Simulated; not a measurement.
A series of calculations on CH8ClNSi

### Relaxation

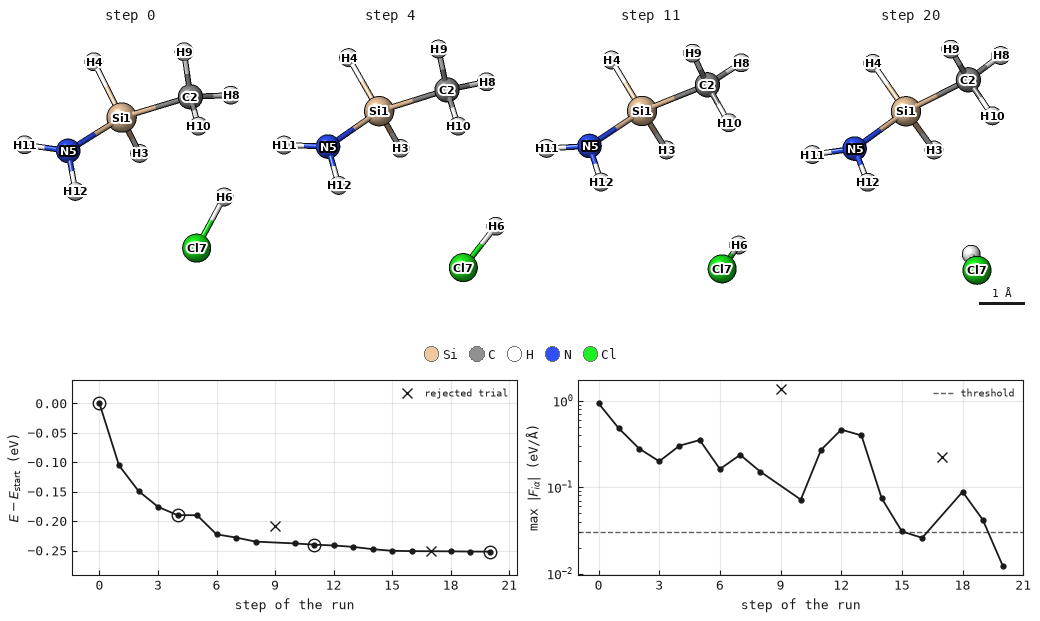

Frames of a relaxation of CH$_{8}$ClNSi, marked on the history of the run. Style: ball-and-stick. Shown face on.

The run was meant to prepare an end point of a later path (reaction) calculation, from a guessed geometry; whether the relaxed structure still is that end point isn't judged here.

The calculation used RHF/def2-SVP. (no spin polarisation; force threshold 0.03 eV/Å; at most 50 steps)

> What happens along the run?

Over 18 accepted moves (20 points after the start) the energy falls by 0.252 eV. Largest force component: 0.93 eV/Å at the start, 0.012 eV/Å at the end. The line search rejected the trial steps at points 9, 17 of the run, counted from 0. The forces were under the threshold at step 16 (counted from 0), but the run went on from there. H6 moves most after the best rigid fit: 1.62 Å. By element the largest moves are H 1.62 Å, Cl 0.66 Å, C 0.39 Å, Si 0.17 Å, N 0.15 Å. Some distances before and after: H6–Cl7 1.299 → 1.274 Å, Si1–H3 1.486 → 1.496 Å. Among the angles between lasting bonds that change: C2–Si1–H4 108.6° → 111.7°, Si1–C2–H10 113.4° → 110.6°, Si1–C2–H9 108.6° → 110.9°. Among other motions, groups turn about Si1–C2 by about 30°. From step 0 to 4: H6 moves most (0.72 Å), energy −0.190 eV. From step 4 to 11: H6 moves most (0.65 Å), energy −0.050 eV. From step 11 to 20: H6 moves most (0.61 Å), energy −0.012 eV.

Limits of the set-up: Hartree-Fock leaves out electron correlation.

### Relaxation

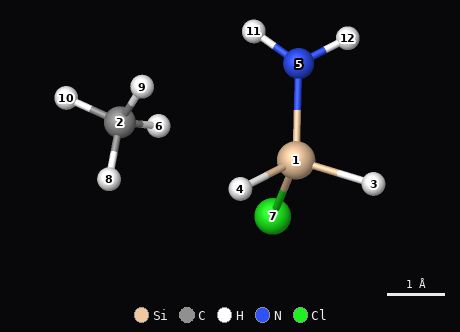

CH$_{8}$ClNSi, before the relaxation. Style: ball-and-stick. Shown face on.

The run was meant to prepare an end point of a later path (reaction) calculation, from a guessed geometry; whether the relaxed structure still is that end point isn't judged here.

All numbers below come from an electronic-structure code, RHF/def2-SVP.

Input file:
```yaml
crystal:
  periodic: [false, false, false]
  atoms:
    - { symbol: Si, position_ang: [-0.935007, -0.367176, -1.048341] }
    - { symbol: C, position_ang: [1.094521, -0.339093, 1.41523] }
    - { symbol: H, position_ang: [-1.75617, -0.574002, -2.2507] }
    - { symbol: H, position_ang: [0.040341, -1.444594, -0.890672] }
    - { symbol: "N", position_ang: [-0.236527, 1.179034, -1.218889] }
    - { symbol: H, position_ang: [0.119583, 0.11946, 1.468254] }
    - { symbol: Cl, position_ang: [-2.27258, -0.540936, 0.584001] }
    - { symbol: H, position_ang: [0.981663, -1.421695, 1.429491] }
    - { symbol: H, position_ang: [1.637386, -0.042973, 0.519713] }
    - { symbol: H, position_ang: [1.674334, -0.035581, 2.288288] }
    - { symbol: H, position_ang: [0.376947, 1.592533, -0.546462] }
    - { symbol: H, position_ang: [-0.724491, 1.875123, -1.749911] }
basis:
  gaussian: { orbitals: def2-SVP }
hamiltonian:
  xc: hf
relax:
  f_tol: 0.03
  max_steps: 50
```

Run as
```bash
dft run input.yaml --threads 2 --pin off --max-ram 3072MiB --backend cpu --events-out ev --progress --plain --runs-dir out
```

### Predict the outcome.

The largest move after the best rigid fit is that of H8, 1.27 Å. By element the largest moves are H 1.27 Å, C 0.83 Å, Si 0.75 Å, N 0.53 Å, Cl 0.38 Å. Some distances before and after: Si1–Cl7 2.118 → 2.094 Å, C2–H6 1.079 → 1.089 Å, Si1–H4 1.462 → 1.471 Å. Bond angles that change, for instance: H4–Si1–N5 113.9° → 109.3°, H3–Si1–N5 105.9° → 109.1°, Si1–N5–H11 124.0° → 121.2°. Over 21 accepted moves (24 points after the start) the energy falls by 0.280 eV. The largest force component goes from 0.69 to 0.0049 eV/Å. The line search rejected the trial steps at points 3, 6, 23 of the run, counted from 0. The forces were under the threshold at step 7 (counted from 0), but the run went on from there.

The structure at the end:

```xyz
12

Si   -1.4250   -0.2715   -1.6121
C     1.5704   -0.3891    2.0979
H    -2.4925   -0.1963   -2.6212
H    -0.5549   -1.4440   -1.7884
N    -0.4826    1.1477   -1.6884
H     0.5401   -0.4170    1.7454
Cl   -2.3955   -0.5489    0.2222
H     1.9158   -1.4045    2.2902
H     2.2087    0.0713    1.3428
H     1.6235    0.1923    3.0180
H     0.3998    1.2107   -1.2182
H    -0.9078    2.0493   -1.7883
```

The end point in the same view:

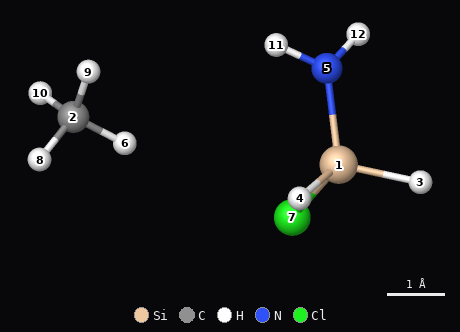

Limits of the set-up: the start holds two separate molecules, 2.3 Å apart at their closest, whose relative position is a soft coordinate and is computed without a dispersion correction; Hartree-Fock leaves out electron correlation.

### Path

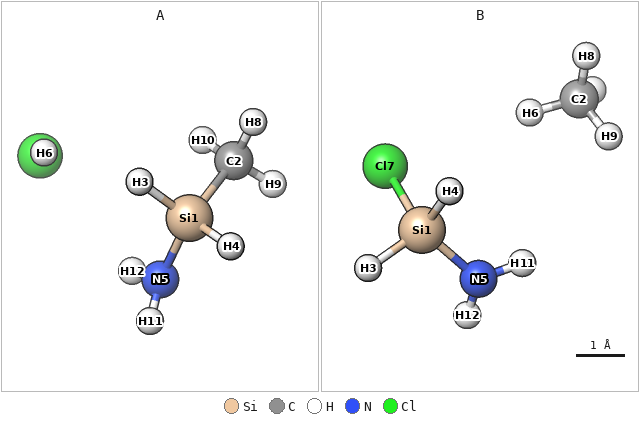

The two relaxed end points of a path for CH₈ClNSi, made up at the start of CH7NSi and HCl. Style: ball-and-stick. Shown at a tilt.

Computed with RHF/def2-SVP.

Settings: 7 movable images; climbing image; force threshold 0.05 eV/Å; iteration limit 60.

Start:
```xyz
12

Si    0.3039   -0.4477   -0.7763
C     1.3017   -0.5580    0.8117
H    -0.8935   -1.3306   -0.6152
H     1.0611   -0.9740   -1.9382
N    -0.0887    1.1960   -1.1296
H    -2.7065   -0.1970    0.9913
Cl   -2.6081    0.8139    1.7597
H     1.5689   -1.5940    1.0344
H     2.2206    0.0271    0.7352
H     0.7239   -0.1734    1.6559
H    -0.3027    1.4784   -2.0662
H    -0.5806    1.7595   -0.4627
```

End:
```xyz
12

Si   -1.4128   -0.1782   -1.6356
C     1.5593   -0.5107    2.0800
H    -2.4743   -0.0462   -2.6452
H    -0.5341   -1.3322   -1.8792
N    -0.4791    1.2486   -1.6163
H     0.5315   -0.5225    1.7195
Cl   -2.3934   -0.5760    0.1710
H     1.9100   -1.5341    2.2106
H     2.1995    0.0001    1.3597
H     1.6028    0.0121    3.0351
H     0.3999    1.2872   -1.1371
H    -0.9093    2.1521   -1.6624
```

Q: What barrier does the band find between them, and by what path?

A: Forward barrier 2.14 eV, backward barrier 3.39 eV, with image 3 at the top; the reaction energy is −1.24 eV. Breaking: H6–Cl7 (1.27 → 1.77 at the top → 3.31 Å), Si1–C2 (1.88 → 2.12 at the top → 4.77 Å). Forming: C2–H6 (4.03 → 1.26 at the top → 1.09 Å), Si1–Cl7 (4.06 → 2.94 at the top → 2.09 Å). The band converged in 18 iterations. The largest component of the band force went from 42 to 0.039 eV/Å. The climbing image converged on the top of the path. Its vibrational analysis gives one imaginary mode (900i cm⁻¹), as a transition state must have.

Energies of the converged images:

```
image  path (Å)  E (eV)
    0      0.00   0.000
    1      1.21   0.054
    2      2.43   0.317
    3      3.64   2.141
    4      4.93   0.720
    5      6.22  -0.791
    6      7.52  -1.180
    7      8.81  -1.239
    8     10.10  -1.245
```

The geometry at the top of the path:

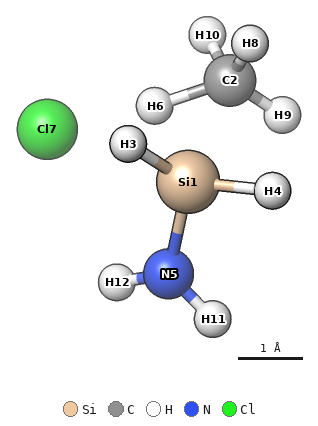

Limits of the set-up: the start holds two separate molecules, 2.7 Å apart at their closest, whose relative position is a soft coordinate and is computed without a dispersion correction; Hartree-Fock leaves out electron correlation.

The run took 2.3 min on 2 threads of AMD EPYC 7B13 (Zen 3) (shared host), peak memory 0.23 GiB.
